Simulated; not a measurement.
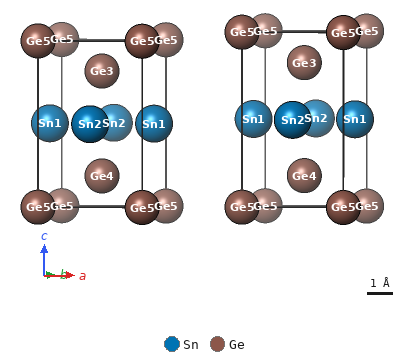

Two geometries of solid Sn2Ge3 (a generated structure, set up in P4/mmm), drawn at one scale. One is the start of a relaxation, the other its converged end. A spheres-only model of the cell of the calculation, seen from a free direction.

Computed with DFT PBE, scalar-relativistic, plane waves, PAW. (plane-wave cutoff 420 eV; k-point mesh 10 × 10 × 6; occupations gaussian; smearing width 0.1 eV; no spin polarisation; cell and atoms relaxed; force threshold 0.01 eV/Å; at most 80 steps)

Question: Which of the two is the end point?

Answer: The right one is the relaxed one. The largest moves relative to the cell, 0.051 Å, are those of Ge3 and Ge4. Ge3 goes along +c. Sn stays in place. The volume changes by −0.2 %, with a = b 4.320 → 4.206 Å (−2.6 %), c 6.724 → 7.077 Å (+5.2 %). Near-neighbour distances that change, for instance: Sn1–Sn2 3.055 → 2.974 Å, Sn1–Ge3 3.028 → 3.105 Å, Ge3–Ge4 2.480 → 2.508 Å. Among the angles between lasting bonds that change: Sn1–Ge3–Sn1 91.0° → 85.3°, Sn1–Ge3–Sn2 60.6° → 57.2°, Sn1–Ge3–Ge4 134.5° → 137.4°. The space group stays P4/mmm (No. 123). After 4 accepted moves (6 points after the start) the energy has fallen by 16.2 meV per atom. Largest force component: 0.099 eV/Å at the start, 0.0028 eV/Å at the end. Pressure: 0.26 GPa at the start and 0.01 GPa at the end. The line search rejected the trial step at point 2 of the run, counted from 0. The SCF was repeated once at an unchanged geometry on a basis and grid sized afresh for the cell, which shifted the energy by 0.1 meV per atom at most.

The PBE cell relaxation behind this (5 atoms in its input) took 3.8 min (wall time) on one thread of Arm Neoverse V1, with a peak memory of 0.59 GiB. The command was `dft run input.yaml --threads 1 --pin off --max-ram 2560MiB --backend cpu --events-out ev --progress --plain --runs-dir out`. The host was shared with other jobs. The program was a development build.
